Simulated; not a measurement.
# Dielectric response of GaP (110) films, part 2 of 5

How well do thin zincblende GaP (110) films screen a perpendicular field?

Plane-wave DFT, PBE, built-in PAW (the session's first sound run).

So far, gap on the k-mesh (eV): step 2 (relaxing the film, 10 atoms, units 5) 0.972.

## 3. The relaxed film, single point, 10 atoms, units 5

The film was relaxed beforehand; a single point on the relaxed positions gives its levels and potential.

File input.yaml:

```yaml
crystal:
  lattice:
    - [3.85373196, 0.0, 0.0]
    - [0.0, 5.45, 0.0]
    - [0.0, 0.0, 25.7074639149]
  atoms:
    - { symbol: Ga, position: [0.5, 0.5501887195, 0.3635895272] }
    - { symbol: P, position: [0.0, 0.7619574092, 0.3393379448] }
    - { symbol: Ga, position: [0.0, -0.0247747276, 0.4210707259] }
    - { symbol: P, position: [0.5, 0.2289459089, 0.4240515638] }
    - { symbol: Ga, position: [0.5, 0.4808343757, 0.5000000005] }
    - { symbol: P, position: [0.0, 0.7365310939, 0.500000001] }
    - { symbol: Ga, position: [0.0, -0.0247747463, 0.5789292718] }
    - { symbol: P, position: [0.5, 0.2289458903, 0.5759484386] }
    - { symbol: Ga, position: [0.5, 0.5501886936, 0.6364104724] }
    - { symbol: P, position: [0.0, 0.7619573827, 0.660662054] }
kpoints:
  mp_grid: { grid: [8, 6, 1] }
hamiltonian:
  xc: pbe
scf:
  occupations: { method: fixed }
  convergence: { dr2_threshold: 1.0e-09 }
efield:
  axis: 3
  dipole_correction: true
  ramp_position: 0.97
  ramp_width: 0.06
output:
  eigenvalues: true
  write_potential: true
  write_density: true
  volumetric_format: npy
```

Launch:

```sh
$ dft run input.yaml --threads 4 --pin off --max-ram 8192MiB --backend cpu --events-out ev --progress --plain --runs-dir out
```

Numbers of over 12 decimals in the logs are rounded to 6 here.

What it wrote:

```text
[...]
Crystal: 10 atoms, lattice volume = 539.930 Å³
Basis set: ecut = 420 eV, 10575 PW (Γ)
Bands: 55, of which v1, the nominal top of the filled ones, is band 45 counted from 1 (44 counted from 0)
Symmetry: 2 space group operations
k-points: 20 of 48 (time reversal used)
[...]
SCF iter   1: F=—  HF=-22695.798585 eV  |F-HF|=—  |Δ(HF+E_count)|=         —  Δρ=1.75e-3  dr2=8.00e-2  ethr=1.77e-3  p=-0.000 e·Å  D=-6.40e-9 V/Å  ΔV_dip=0.00 eV  dr2_dipole=1.15e-13  V_vac-E_F(+/−)=5.18/5.18 eV  ⟨swp⟩=6.2  Hψ=4322  notcnv=0  defer=154
[...]
SCF iter   2: F=—  HF=-22695.788786 eV  |F-HF|=—  |Δ(HF+E_count)|=   9.80e-3  Δρ=1.30e-3  dr2=4.91e-2  ethr=8.89e-5  p=0.000 e·Å  D=3.72e-7 V/Å  ΔV_dip=-0.00 eV  dr2_dipole=3.40e-11  V_vac-E_F(+/−)=5.41/5.41 eV  ⟨swp⟩=4.2  Hψ=2325  notcnv=0  defer=160
density mixer auto → msr1: gapped (density of states about μ 0.08 of a free-electron gas's, 72 screened modes)
SCF iter   3: F=—  HF=-22695.782319 eV  |F-HF|=—  |Δ(HF+E_count)|=   6.47e-3  Δρ=6.14e-4  dr2=2.12e-3  ethr=5.46e-5  p=0.000 e·Å  D=8.61e-7 V/Å  ΔV_dip=-0.00 eV  dr2_dipole=1.82e-10  V_vac-E_F(+/−)=5.28/5.28 eV  ⟨swp⟩=3.2  Hψ=1276  notcnv=0  defer=160
[...]
SCF iter  12: F=-22695.782911 eV  HF=-22695.782911 eV  |F-HF|=6.18e-11  |Δ(HF+E_count)|=  4.62e-10  Δρ=7.20e-8  dr2=4.65e-11  ethr=1.11e-12  p=0.000 e·Å  D=7.47e-8 V/Å  ΔV_dip=-0.00 eV  dr2_dipole=1.50e-12  V_vac-E_F(+/−)=5.26/5.26 eV  ⟨swp⟩=16.1  Hψ=5961  notcnv=0
SCF 1 converged in 12 iterations: F = -22695.782911 eV  dr2 = 4.65e-11
[...]
SCF converged after 12 iterations
Free energy (F): -22695.782911 eV
[...]
Internal energy: -22695.782911 eV  (E = F + TS)
E sigma→0 (E₀):  -22695.782911 eV
Fermi energy:    -0.635770 eV
Dipole field:    D = -0.000001 V/Å  (p = -0.000003 e·Å, saw-weighted, corrected)
Work function:   Φ+ = 5.2569 eV   Φ− = 5.2568 eV
[...]
--- Band table (eV; the first three rows and the last of 20) ---
  k-point 0: bands = [... 41 lower, -1.2160, -1.0969, -0.9804, -0.6358, 1.0551, 1.2034, 1.6036, 1.7606, ... 6 higher]
  k-point 1: bands = [... 41 lower, -1.3472, -1.0923, -1.0801, -0.8847, 1.1003, 1.5016, 1.6075, 1.8390, ... 6 higher]
  k-point 2: bands = [... 41 lower, -1.4377, -1.3972, -1.3871, -1.1347, 0.9676, 1.3318, 1.7501, 1.7794, ... 6 higher]
  k-point 19: bands = [... 41 lower, -2.4253, -2.0901, -1.4048, -1.3025, 0.6132, 1.7278, 1.9489, 2.5858, ... 6 higher]
```

The job ended after 21 s (4 threads of Arm Neoverse V2, shared host; peak memory 1.3 GiB; 80 s of CPU time).

Numbers from this step:

* dipole along the normal: -2.77e-6 e·Å

Running mean over 1.927 Å of the planar mean; the ramp of the sawtooth is left out. Electron's electrostatic potential energy less the highest filled level against z:

```
z (Å)  electron's electrostatic potential energy less the highest filled level (eV)
    3                                                                          5.26
    4                                                                          5.26
    5                                                                          5.26
    6                                                                          5.23
    7                                                                          4.75
    8                                                                         0.835
    9                                                                         -2.79
   10                                                                         -3.75
   11                                                                         -3.85
   12                                                                         -3.30
   13                                                                         -3.42
   14                                                                         -3.35
   15                                                                         -4.13
   16                                                                         -3.50
   17                                                                         -2.11
   18                                                                          2.41
   19                                                                          5.03
   20                                                                          5.24
   21                                                                          5.26
   22                                                                          5.26
```

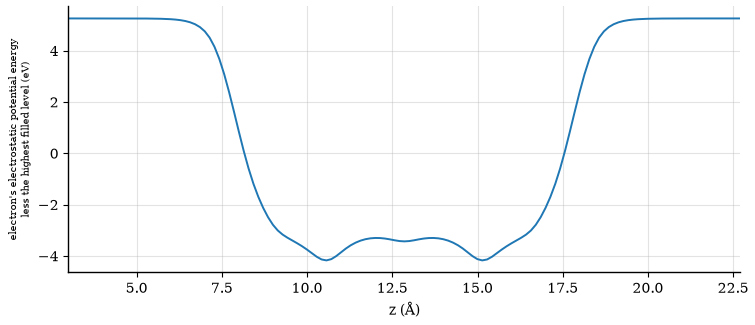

Electron's electrostatic potential energy less the highest filled level, plotted against z.

The gap is 0.97 eV, with the valence edge 5.26 eV and the conduction edge 4.28 eV under the upper vacuum level.

## 4. Single point, 10 atoms, units 5, field 0.05 V/Å

A sawtooth potential applies the field, turning back in the middle of the vacuum. With the dipole correction the typed value is the field outside the slab. The induced dipole is small, so the SCF threshold is tight.

input.yaml, as its differences from that of step 3:

```diff
@@ -22,3 +22,3 @@
   occupations: { method: fixed }
-  convergence: { dr2_threshold: 1.0e-09 }
+  convergence: { dr2_threshold: 1.0e-10 }
 efield:
@@ -28,4 +28,4 @@
   ramp_width: 0.06
+  amplitude: 0.05
 output:
-  eigenvalues: true
   write_potential: true
```

What it wrote:

```text
[...]
Crystal: 10 atoms, lattice volume = 539.930 Å³
Basis set: ecut = 420 eV, 10575 PW (Γ)
Bands: 55, of which v1, the nominal top of the filled ones, is band 45 counted from 1 (44 counted from 0)
Symmetry: 2 space group operations
k-points: 20 of 48 (time reversal used)
[...]
SCF iter   1: F=—  HF=-22697.554756 eV  |F-HF|=—  |Δ(HF+E_count)|=         —  Δρ=2.81e-2  dr2=6.17e0  ethr=3.10e-3  p=0.059 e·Å  D=1.98e-2 V/Å  ΔV_dip=-0.51 eV  dr2_dipole=2.08e-4  V_vac-E_F(+/−)=7.26/6.60 eV  ⟨swp⟩=5.8  Hψ=4204  notcnv=0  defer=145
[...]
SCF iter  14: F=-22695.784302 eV  HF=-22695.784302 eV  |F-HF|=3.27e-11  |Δ(HF+E_count)|=  7.57e-10  Δρ=1.26e-7  dr2=6.94e-11  ethr=1.00e-12  p=0.056 e·Å  D=1.86e-2 V/Å  ΔV_dip=-0.48 eV  dr2_dipole=8.65e-13  V_vac-E_F(+/−)=5.58/4.89 eV  ⟨swp⟩=15.8  Hψ=5544  notcnv=0
SCF 1 converged in 14 iterations: F = -22695.784302 eV  dr2 = 6.94e-11
[...]
SCF converged after 14 iterations
[...]
Free energy (F): -22695.784302 eV
[...]
Internal energy: -22695.784302 eV  (E = F + TS)
E sigma→0 (E₀):  -22695.784302 eV
Fermi energy:    -0.635644 eV
Dipole field:    D = 0.018648 V/Å  (p = 0.055643 e·Å, saw-weighted, corrected)
Work function:   not extracted (applied field tilts the vacuum); planar V_es + V_field profile in the machine report
[...]
--- Band table (eV; the first three rows and the last of 20) ---
  k-point 0: bands = [... 41 lower, -1.2164, -1.0967, -0.9806, -0.6356, 1.0547, 1.2029, 1.6037, 1.7602, ... 6 higher]
  k-point 1: bands = [... 41 lower, -1.3474, -1.0927, -1.0799, -0.8844, 1.0999, 1.5004, 1.6083, 1.8389, ... 6 higher]
  k-point 2: bands = [... 41 lower, -1.4396, -1.3975, -1.3850, -1.1345, 0.9671, 1.3317, 1.7482, 1.7808, ... 6 higher]
  k-point 19: bands = [... 41 lower, -2.4256, -2.0902, -1.4055, -1.3018, 0.6129, 1.7278, 1.9487, 2.5849, ... 6 higher]
```

The job ended after 22 s (4 threads; peak memory 1.3 GiB; 87 s of CPU time).

Numbers from this step:

```
gap on the k-mesh       : 0.9715 eV
dipole along the normal : 0.05564 e·Å
```

The dipole is 0.0556 e·Å, and the gap on the mesh 0.972 eV.

## 5. Single point, 10 atoms, units 5, field -0.05 V/Å

input.yaml, as its differences from that of step 4:

```diff
@@ -28,3 +28,3 @@
   ramp_width: 0.06
-  amplitude: 0.05
+  amplitude: -0.05
 output:
```

What it wrote:

```text
[...]
Crystal: 10 atoms, lattice volume = 539.930 Å³
Basis set: ecut = 420 eV, 10575 PW (Γ)
Bands: 55, of which v1, the nominal top of the filled ones, is band 45 counted from 1 (44 counted from 0)
Symmetry: 2 space group operations
k-points: 20 of 48 (time reversal used)
[...]
k-point 0: bands = [... 41 lower, -1.2164, -1.0967, -0.9806, -0.6356, 1.0547, 1.2029, 1.6037, 1.7602, ... 6 higher]
  k-point 1: bands = [... 41 lower, -1.3474, -1.0927, -1.0799, -0.8844, 1.0999, 1.5004, 1.6083, 1.8389, ... 6 higher]
  k-point 2: bands = [... 41 lower, -1.4396, -1.3975, -1.3850, -1.1345, 0.9671, 1.3317, 1.7482, 1.7808, ... 6 higher]
  k-point 19: bands = [... 41 lower, -2.4256, -2.0902, -1.4055, -1.3018, 0.6129, 1.7278, 1.9487, 2.5849, ... 6 higher]
[key lines of the parts left out:]
SCF converged after 14 iterations
Free energy (F): -22695.784302 eV
Fermi energy:    -0.635644 eV
Dipole field:    D = -0.018648 V/Å  (p = -0.055643 e·Å, saw-weighted, corrected)
```

It took 22 s on 4 threads; peak memory 1.3 GiB; 87 s of CPU time.

The dipole is -0.0556 e·Å, and the gap on the mesh 0.972 eV.

## 6. Response with the atoms held, 10 atoms, units 5

This step: plane-wave DFT, PBE, built-in PAW; response to a field along the normal, atoms held.

The two fields give this film's response with the atoms held: the electronic part.

This step gave:

```
equivalent conductor thickness p/(ε₀AE) : 9.588 Å
distance between the outer atoms        : 8.260 Å
thickness                               : 9.634 Å
inner field over outer field            : 0.08512
local ε in the middle                   : 11.75
```

Local field over the applied field, running mean. From the potentials at -0.05 and 0.05 V/Å; running mean over 1.927 Å, taken twice. Local field over applied field against z:

```
z (Å)  local field over applied field
    4                           0.999
    5                           0.991
    6                           0.939
    7                           0.751
    8                           0.432
    9                           0.169
   10                          0.0800
   11                          0.0835
   12                          0.0863
   13                          0.0844
   14                          0.0871
   15                          0.0804
   16                          0.0899
   17                           0.228
   18                           0.530
   19                           0.824
   20                           0.964
   21                           0.995
```

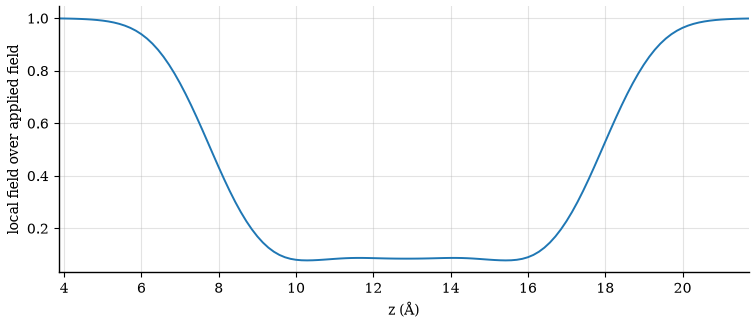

Local field over applied field, plotted against z.

The induced electron density oscillates, so the rows of the table below give means over windows of 2 Å about each position, cut where the curve ends. Its maxima inside the range that stand out by 2 % of the span (Å: e/Å³ per V/Å): 7.7: 0.00307, 9.3: 9.2e-4, 11.6: 6.1e-4, 13.4: 5.1e-4, 15.4: 7.3e-4, 16.9: -7.3e-4. Its minima: 8.9: 7.3e-4, 10.3: -7.3e-4, 12.3: -5.1e-4, 14.1: -6.1e-4, 16.4: -9.2e-4, 18.0: -0.00307.

Electrons, planar mean, per unit field. Induced electron density against z; means over each step:

```
z (Å)  induced electron density (e/Å³ per V/Å)
 4.86                                   4.6e-5
 6.86                                  0.00146
 8.86                                  0.00118
10.86                                  -9.3e-5
12.86                                  -5.2e-7
14.86                                   9.4e-5
16.86                                 -0.00119
18.86                                 -0.00146
20.86                                  -4.9e-5
```

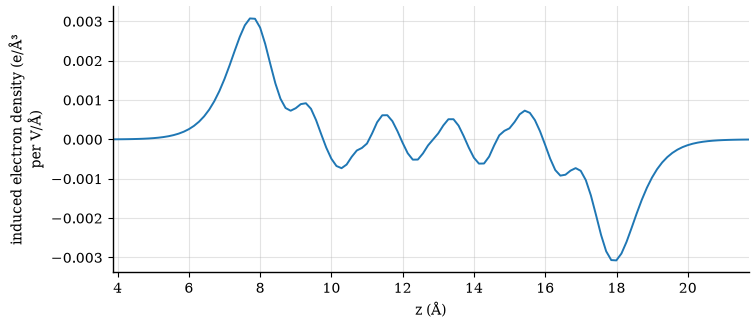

Induced electron density against z.

By hand: between -0.05 and 0.05 V/Å the dipole changes by 0.1113 e·Å, a slope of 1.113 e·Å²/V. A perfect conductor of thickness t has p = ε₀AEt, so t = 180.95 × 1.113 / 21.003 = 9.59 Å (e/ε₀ = 180.95 V·Å, A in Å²).

The induced dipole is that of a conductor 9.59 Å thick.

## 7. Relaxing in the field, 10 atoms, field 0.05 V/Å

This step: plane-wave DFT, PBE, built-in PAW.

Now the atoms may follow the field. A weak field makes forces of meV/Å to tens of meV/Å, so the force tolerance is set well below the usual one.

input.yaml, as its differences from that of step 5:

```diff
@@ -28,3 +28,6 @@
   ramp_width: 0.06
-  amplitude: -0.05
+  amplitude: 0.05
+relax:
+  f_tol: 0.0006
+  max_steps: 70
 output:
```

What it wrote:

```text
[...]
Crystal: 10 atoms, lattice volume = 539.930 Å³
Basis set: ecut = 420 eV, 10575 PW (Γ), exchange–correlation on 54×80×360 points (8 copies of the dense FFT grid, shifted against one another)
Bands: 55, of which v1, the nominal top of the filled ones, is band 45 counted from 1 (44 counted from 0)
Symmetry: 2 space group operations
k-points: 20 of 48 (time reversal used)
[...]
SCF iter   1: F=—  HF=-22697.554626 eV  |F-HF|=—  |Δ(HF+E_count)|=         —  Δρ=2.81e-2  dr2=6.17e0  ethr=3.10e-3  p=0.059 e·Å  D=1.98e-2 V/Å  ΔV_dip=-0.51 eV  dr2_dipole=2.11e-4  V_vac-E_F(+/−)=7.26/6.60 eV  ⟨swp⟩=5.8  Hψ=4151  notcnv=0  defer=146
[...]
SCF iter  14: F=-22695.784308 eV  HF=-22695.784308 eV  |F-HF|=2.18e-11  |Δ(HF+E_count)|=  8.11e-10  Δρ=1.24e-7  dr2=7.00e-11  ethr=1.00e-12  p=0.056 e·Å  D=1.86e-2 V/Å  ΔV_dip=-0.48 eV  dr2_dipole=9.38e-13  V_vac-E_F(+/−)=5.58/4.89 eV  ⟨swp⟩=8.0  Hψ=6491  notcnv=0
SCF 1 converged in 14 iterations: F = -22695.784308 eV  dr2 = 7.00e-11
[...]
relax step   1: F+E_penalty+E_count = -22695.78430786 eV  Δ(F+E_penalty+E_count) = +0.000e0 eV  max|allowed force component| = 1.216e-2 eV/Å  Δτ_max = 0.0000 Å  (14 SCF iters, accepted)
[...]
SCF iter   8: F=-22695.784329 eV  HF=-22695.784329 eV  |F-HF|=4.37e-11  |Δ(HF+E_count)|=  1.35e-10  Δρ=5.94e-8  dr2=1.33e-11  ethr=1.00e-12  p=0.056 e·Å  D=1.89e-2 V/Å  ΔV_dip=-0.48 eV  dr2_dipole=1.92e-14  V_vac-E_F(+/−)=5.58/4.89 eV  ⟨swp⟩=7.2  Hψ=5871  notcnv=0
SCF 2 converged in 8 iterations: F = -22695.784329 eV  dr2 = 1.33e-11
relax step   2: F+E_penalty+E_count = -22695.78432922 eV  Δ(F+E_penalty+E_count) = -2.136e-5 eV  max|allowed force component| = 3.404e-3 eV/Å  Δτ_max = 0.0007 Å  (8 SCF iters, accepted)
SCF iter   1: F=—  HF=-22695.784449 eV  |F-HF|=—  |Δ(HF+E_count)|=         —  Δρ=3.47e-5  dr2=6.73e-6  ethr=1.77e-7  p=0.056 e·Å  D=1.89e-2 V/Å  ΔV_dip=-0.48 eV  dr2_dipole=1.44e-6  V_vac-E_F(+/−)=5.58/4.89 eV  ⟨swp⟩=2.4  Hψ=1909  notcnv=0  defer=156
[...]
SCF iter   7: F=-22695.784332 eV  HF=-22695.784332 eV  |F-HF|=2.18e-11  |Δ(HF+E_count)|=  1.67e-10  Δρ=1.47e-7  dr2=8.49e-11  ethr=1.00e-12  p=0.057 e·Å  D=1.90e-2 V/Å  ΔV_dip=-0.49 eV  dr2_dipole=5.83e-12  V_vac-E_F(+/−)=5.58/4.90 eV  ⟨swp⟩=7.0  Hψ=6728  notcnv=0
SCF 3 converged in 7 iterations: F = -22695.784332 eV  dr2 = 8.49e-11
relax step   3: F+E_penalty+E_count = -22695.78433207 eV  Δ(F+E_penalty+E_count) = -2.852e-6 eV  max|allowed force component| = 3.266e-4 eV/Å  Δτ_max = 0.0009 Å  (7 SCF iters, accepted)
NSCF: frozen V_eff on 20 k-points
[...]
SCF converged after 7 iterations
[...]
Free energy (F): -22695.784332 eV
[...]
Internal energy: -22695.784332 eV  (E = F + TS)
E sigma→0 (E₀):  -22695.784332 eV
Fermi energy:    -0.635058 eV
Dipole field:    D = 0.018960 V/Å  (p = 0.056573 e·Å, saw-weighted, corrected)
Work function:   not extracted (applied field tilts the vacuum); planar V_es + V_field profile in the machine report
[...]
--- Forces (eV/Å), atoms counted from 1 ---
  atom   1  Ga     0.00000000     0.00010915     0.00007279
  atom   2  P      0.00000000     0.00011519     0.00027941
  atom   3  Ga     0.00000000    -0.00014979    -0.00020188
  atom   4  P      0.00000000     0.00022581     0.00000024
  atom   5  Ga     0.00000000     0.00018846    -0.00016605
  atom   6  P      0.00000000    -0.00013212    -0.00030428
  atom   7  Ga     0.00000000     0.00007205    -0.00007403
  atom   8  P      0.00000000    -0.00032661     0.00006403
  atom   9  Ga     0.00000000    -0.00005630     0.00006819
  atom  10  P      0.00000000    -0.00004597     0.00026315
  max |Σ_I F_I| component: 1.57e-6 eV/Å
--- Band table (eV; the first three rows and the last of 20) ---
  k-point 0: bands = [... 41 lower, -1.2166, -1.0967, -0.9800, -0.6351, 1.0546, 1.2036, 1.6039, 1.7599, ... 6 higher]
  k-point 1: bands = [... 41 lower, -1.3473, -1.0920, -1.0801, -0.8838, 1.1003, 1.5010, 1.6080, 1.8391, ... 6 higher]
  k-point 2: bands = [... 41 lower, -1.4382, -1.3973, -1.3852, -1.1346, 0.9674, 1.3320, 1.7493, 1.7802, ... 6 higher]
  k-point 19: bands = [... 41 lower, -2.4257, -2.0900, -1.4051, -1.3023, 0.6127, 1.7276, 1.9485, 2.5853, ... 6 higher]
--- Relaxed structure (3 steps of the walk, 3 accepted, 0 SCFs on fresh bases) ---
  F+E_penalty+E_count = -22695.78433207 eV   max|allowed force component| = 3.266e-4 eV/Å
  atoms:
    - { symbol: Ga, position: [0.500000, 0.550065, 0.363598] }
    - { symbol: P, position: [0.0, 0.761819, 0.339306] }
    - { symbol: Ga, position: [0.0, -0.024841, 0.421071] }
    - { symbol: P, position: [0.500000, 0.228887, 0.424036] }
    - { symbol: Ga, position: [0.500000, 0.480808, 0.500022] }
    - { symbol: P, position: [0.0, 0.736525, 0.499972] }
    - { symbol: Ga, position: [0.0, -0.024781, 0.578947] }
    - { symbol: P, position: [0.500000, 0.229002, 0.575952] }
    - { symbol: Ga, position: [0.500000, 0.550342, 0.636443] }
    - { symbol: P, position: [0.0, 0.762174, 0.660653] }
```

It took 42 s on 4 threads; peak memory 1.2 GiB; 2.7 min of CPU time.

No atom moved by 0.005 Å in the relaxation.

Numbers from this step:

```yaml
gap_on_the_k_mesh: 0.9712 eV
dipole_along_the_normal: 0.05657 e·Å
```

The relaxation took 3 steps and lowered the energy by 2.4e-5 eV; the largest force on the free atoms ends at 3.3e-4 eV/Å.

The dipole is 0.0566 e·Å, and the gap on the mesh 0.971 eV.

## 8. Field on, atoms free, 10 atoms, field -0.05 V/Å

The opposite sign, again from the field-free geometry; the difference of the two cancels what relaxes without a field.

input.yaml, as its differences from that of step 7:

```diff
@@ -28,3 +28,3 @@
   ramp_width: 0.06
-  amplitude: 0.05
+  amplitude: -0.05
 relax:
```

What it wrote:

```text
[...]
Crystal: 10 atoms, lattice volume = 539.930 Å³
Basis set: ecut = 420 eV, 10575 PW (Γ), exchange–correlation on 54×80×360 points (8 copies of the dense FFT grid, shifted against one another)
Bands: 55, of which v1, the nominal top of the filled ones, is band 45 counted from 1 (44 counted from 0)
Symmetry: 2 space group operations
k-points: 20 of 48 (time reversal used)
[...]
- { symbol: Ga, position: [0.0, -0.024781, 0.421053] }
    - { symbol: P, position: [0.500000, 0.229002, 0.424048] }
    - { symbol: Ga, position: [0.500000, 0.480808, 0.499978] }
    - { symbol: P, position: [0.0, 0.736525, 0.500028] }
    - { symbol: Ga, position: [0.0, -0.024841, 0.578929] }
    - { symbol: P, position: [0.500000, 0.228887, 0.575964] }
    - { symbol: Ga, position: [0.500000, 0.550065, 0.636402] }
    - { symbol: P, position: [0.0, 0.761819, 0.660694] }
[key lines of the parts left out:]
SCF converged after 7 iterations
Free energy (F): -22695.784332 eV
Fermi energy:    -0.635058 eV
Dipole field:    D = -0.018960 V/Å  (p = -0.056573 e·Å, saw-weighted, corrected)
```

Run time: 41 s. Hardware: 4 threads; peak memory 1.2 GiB; 2.7 min of CPU time.

Hardly anything moved in the relaxation; the energy changed by under 0.2 meV an atom.

The relaxation took 3 steps and lowered the energy by 2.4e-5 eV; the largest force on the free atoms ends at 3.3e-4 eV/Å.

The dipole is -0.0566 e·Å, and the gap on the mesh 0.971 eV.

(Continued in part 3 of 5.)

[Logs are printed without paths, hosts, clocks, repeated set-up lines and the standing remarks that a program may print on its own settings, such as how far it seeks lower states.]

[Hosts, paths, dates, database ids (printed as entryN), source tags and the programs' standing remarks are cut or masked in the printed files.]

[Maps of the electrostatic potential energy from the program leave out the sawtooth potential of an applied field or a dipole correction, so their vacuum need not be flat; planar profiles and work functions include it.]
